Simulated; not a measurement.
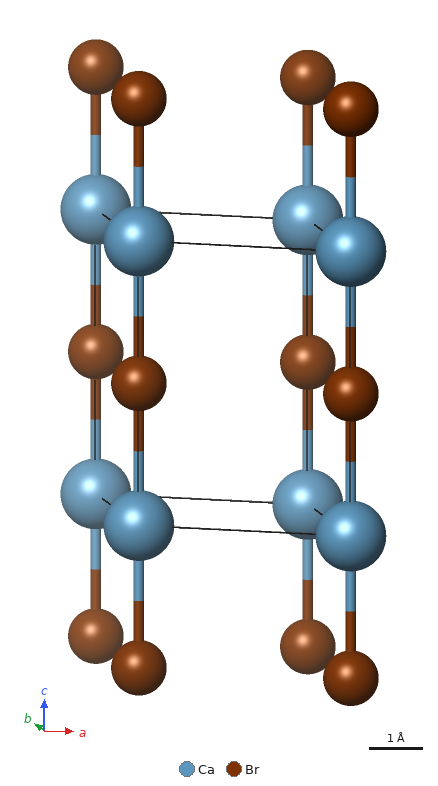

Ball-and-stick drawing of the structure, looking slightly off an axis. Lines trace the edges of the conventional unit cell. Neighbours across the faces are drawn wherever a bond reaches them. Cell: a = 4.29 Å, b = 4.29 Å, c = 5.51 Å, α = 90.00°, β = 90.00°, γ = 120.00°.

Origin of the cell: a random cell made by a generator, so it need not be a real form of the compound. Earlier steps of the study may have refined or changed the cell and positions. An electronic-structure calculation with the program was run on it.

**What is this?**

The structure is one of CaBr. Space group P6/mmm (No. 191), lattice primitive hexagonal. Atoms per cell: 2 (1 Ca, 1 Br). Each Ca has two Br in a linear arrangement at about 2.8 Å. Br is linked to two Ca in a linear arrangement at about 2.8 Å. The bonds build CaBr chains along [001].

Theory: DFT PBE, scalar-relativistic, plane waves, PAW. Numerical settings: a 420 eV plane-wave basis, an 18×18×10 grid in reciprocal space, Gaussian smearing of 0.1 eV, no spin polarisation.

**How large a gap does the method give, if there is one?**

A metal: bands cross the Fermi level.

**Give the Bader charge of each element.**

Ca +0.82 e; Br -0.82 e.

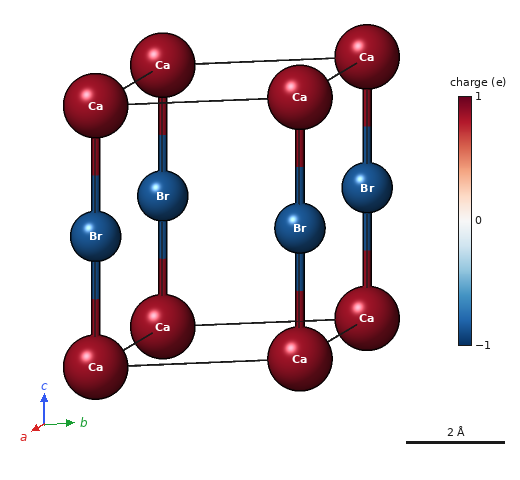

The atoms coloured by those charges. The run's cell of 2 atoms is drawn.

**Does this geometry sit at a stationary point of the energy?**

Yes. All forces vanish to within 0.01 eV/Å. The pressure is 0.0 GPa, close to zero.

Timing: the PBE single point behind this (2 atoms in its input) took 45 s on one thread of Arm Neoverse V1, with a peak memory of 0.57 GiB. Launch command: `dft run input.yaml --threads 1 --pin off --max-ram 2048MiB --backend cpu --events-out ev --progress --plain --runs-dir out`. The host was shared, so the time is rough. The program was a development build.
